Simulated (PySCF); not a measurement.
**Run report: C$_{2}$H$_{6}$GeNS (charge −1), NMR shielding calculation**

- system: C$_{2}$H$_{6}$GeNS, charge −1
- method: GIAO PBE0/pcSseg-1 NMR shielding, non-relativistic, IEF-PCM water (PySCF 2.14.0)

The geometry comes from this level: GFN2-xTB, coordinate held. Figures and captions count atoms from 1; the log counts them from 0 in places.

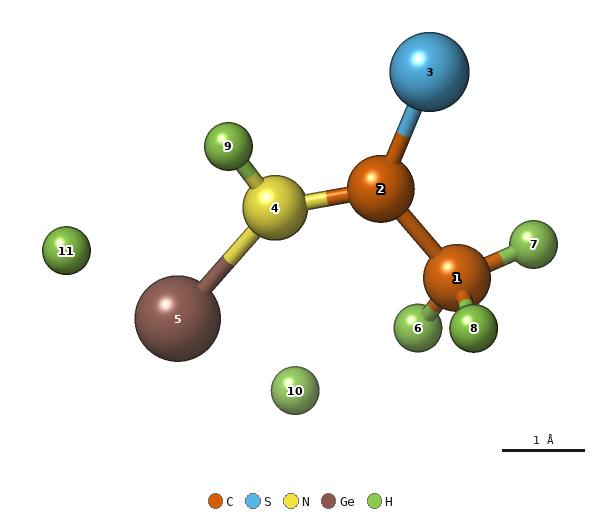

**Figure 1.** The structure as given in the input (ball-and-stick view, seen at a tilt; atoms are numbered from 1 in the order of the input). Sticks mark near contacts. Bond lengths as drawn: C–C 1.49 Å, C–H 1.09 Å, C–N 1.32 Å, C–S 1.66 Å, Ge–N 1.96 Å and H–N 1.02 Å.

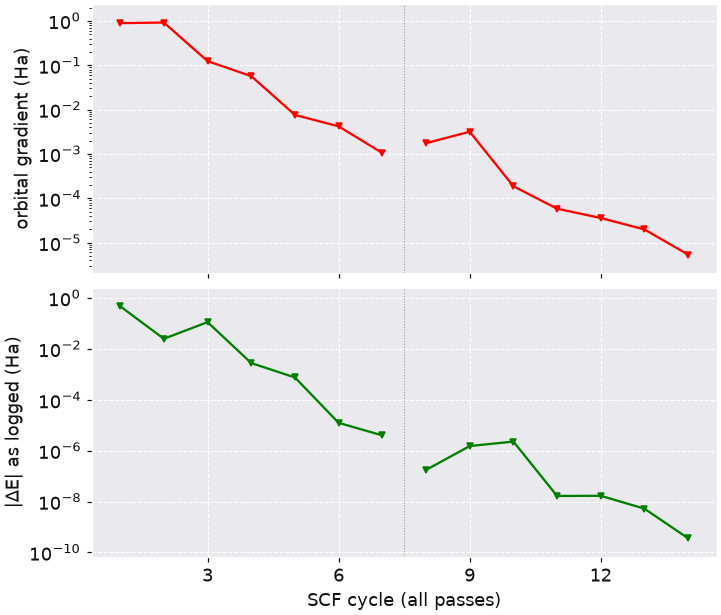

**Figure 2.** Convergence of the self-consistent field: orbital gradient and size of the energy change against the SCF cycle. The dotted line marks the change from a coarse to the final integration grid. The first 7 cycles use a coarse grid, the final grid takes over at cycle 8, and the field converges after 14 cycles in all.

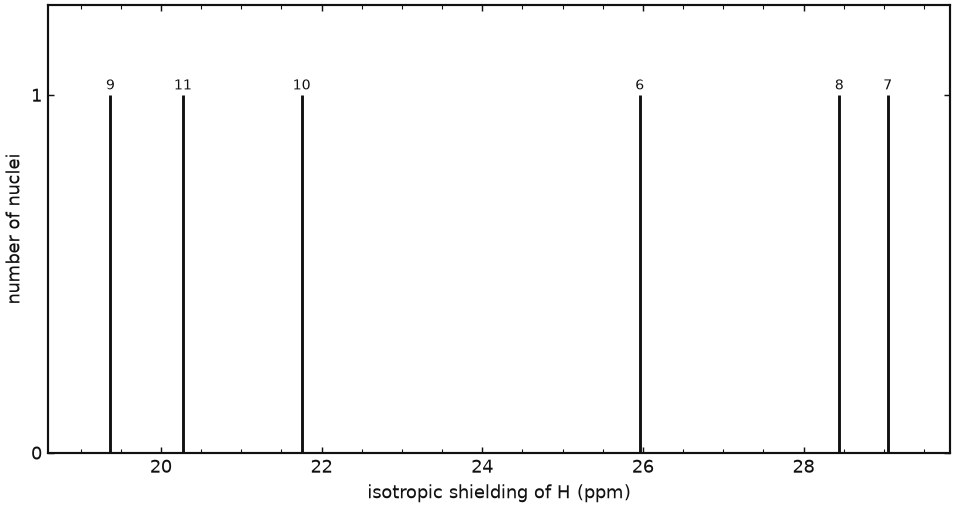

**Figure 3.** Isotropic shieldings of the hydrogen nuclei in this fixed geometry, labelled by atom number; shielding grows to the right, so chemical shift grows to the left. The least shielded is H9 (19.4 ppm), the most shielded H7 (29.0 ppm).

These pictures come from the run below.

The input
```
{"job": {"kind": "nmr", "xc": "PBE0", "basis": "pcSseg-1", "solvent": "water", "every": 1, "pop": false}, "charge": -1, "multiplicity": 1}
C     -1.324155    -0.655867    -0.078434
C     -0.569542     0.392357     0.668415
S     -1.304146     1.217858     1.912253
N      0.666937     0.654746     0.281415
Ge     2.017715    -0.076482    -0.936488
H     -0.613446    -1.375939    -0.482798
H     -2.052171    -1.138983     0.569228
H     -1.856197    -0.187241    -0.908093
H      1.084924     1.438307     0.775407
H      1.137194    -2.013953    -1.112173
H      2.852278     1.757057    -0.771106
```

The first line tells a small driver script what to run in PySCF; the rest is the geometry in Å.

Launched with:
```bash
OMP_NUM_THREADS=1 python <driver script> task.json out
```

What the program printed
```
coarse grid: 44048 points
cycle   1  E = -2608.8839076593  dE = -4.763e-01  |g| = 8.911e-01  |ddm| = 3.392e+00
cycle   2  E = -2608.8588121458  dE =  2.510e-02  |g| = 9.180e-01  |ddm| = 1.427e+00
cycle   3  E = -2608.9718695225  dE = -1.131e-01  |g| = 1.238e-01  |ddm| = 9.089e-01
cycle   4  E = -2608.9746508065  dE = -2.781e-03  |g| = 5.672e-02  |ddm| = 1.813e-01
cycle   5  E = -2608.9754061532  dE = -7.553e-04  |g| = 7.568e-03  |ddm| = 6.044e-02
cycle   6  E = -2608.9754185956  dE = -1.244e-05  |g| = 4.181e-03  |ddm| = 1.403e-02
cycle   7  E = -2608.9754225830  dE = -3.987e-06  |g| = 1.050e-03  |ddm| = 4.238e-03
final grid: 90424 points
cycle   8  E = -2608.9754393808  dE =  1.754e-07  |g| = 1.743e-03  |ddm| = 4.395e-03
cycle   9  E = -2608.9754378591  dE =  1.522e-06  |g| = 3.163e-03  |ddm| = 4.318e-03
cycle  10  E = -2608.9754401466  dE = -2.288e-06  |g| = 1.865e-04  |ddm| = 2.581e-03
cycle  11  E = -2608.9754401632  dE = -1.664e-08  |g| = 5.804e-05  |ddm| = 4.350e-04
cycle  12  E = -2608.9754401801  dE = -1.688e-08  |g| = 3.576e-05  |ddm| = 8.587e-04
cycle  13  E = -2608.9754401854  dE = -5.259e-09  |g| = 1.975e-05  |ddm| = 6.362e-04
cycle  14  E = -2608.9754401857  dE = -3.602e-10  |g| = 5.345e-06  |ddm| = 1.408e-04
converged SCF energy = -2608.9754401857

GIAO shielding tensors (ppm)
atom      isotropic    diamagn.    paramagn.     s11        s22        s33       span
  0 C      145.253     248.277    -103.025    119.222    133.392    183.143     63.921
  1 C      -38.000     251.529    -289.529   -188.040    -56.066    130.106    318.146
  2 S      228.123    1056.799    -828.676   -124.015    302.344    506.039    630.054
  3 N      -28.915     326.879    -355.795   -257.559     19.325    151.489    409.048
  4 Ge     266.906    2746.991   -2480.084  -1253.138    515.299   1538.559   2791.697
  5 H       25.962      27.924      -1.963     18.402     26.624     32.860     14.458
  6 H       29.049      28.763       0.286     25.070     29.359     32.717      7.648
  7 H       28.446      28.104       0.342     25.609     26.886     32.842      7.234
  8 H       19.373      31.543     -12.170     15.001     17.860     25.258     10.257
  9 H       21.753      25.601      -3.848     17.252     18.703     29.303     12.051
 10 H       20.275      26.014      -5.739     12.524     18.970     29.331     16.807
```

Summary

```csv
quantity,value
outcome,converged
total energy,−2608.975440 hartree
HOMO,−4.47 eV
LUMO,−2.57 eV
"isotropic shielding, C",−38.0 to 145.3 ppm
"isotropic shielding, S",228.1 ppm
"isotropic shielding, N",−28.9 ppm
"isotropic shielding, Ge",266.9 ppm
"isotropic shielding, H",19.4 to 29.0 ppm
hardware,"1 CPU thread, shared host"
wall time,16 s
peak memory,0.74 GiB
```

Remarks

Spin–orbit coupling is left out, which matters for the heavy atoms.

Hardware: one thread of Intel Xeon Platinum 8488C. The machine was shared with other jobs.
